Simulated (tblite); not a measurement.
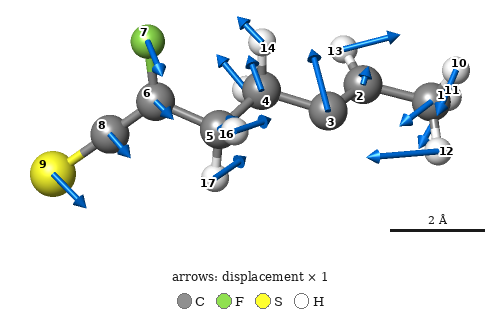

A relaxation of C7H8FS (multiplicity 2). The starting structure is drawn; blue arrows show the displacements, at their true length. The two geometries are superimposed by the best rigid fit.

Style: ball-and-stick. Shown at a tilt.

All numbers below come from GFN2-xTB geometry optimisation, gas phase in tblite 0.8.0. 

**What happened in the run?**

After 139 geometry steps the energy has fallen by 0.881 eV. The largest move after the best rigid fit is that of an H atom, 1.69 Å. By element the largest moves are H 1.69 Å, C 1.63 Å, F 1.11 Å, S 1.06 Å. Near-neighbour distances that change, for instance: C–C 1.493 → 1.560 Å, C–C 1.494 → 1.436 Å, C–C 1.332 → 1.288 Å, C–S 1.601 → 1.565 Å. Among the angles between lasting bonds that change: C–C–C 114.8° → 155.7°, C–C–C 119.5° → 128.2°, C–C–S 178.8° → 171.9°. Among other motions, groups turn about C–C by about 165°, C–C by about 30°.

Time and hardware: the GFN2-xTB geometry optimisation behind this (17 atoms in its input) took 2.2 s (wall time) on one thread of Intel Xeon Platinum 8259CL, with a peak memory of 0.18 GiB. The host was shared with other jobs, which can slow a run.
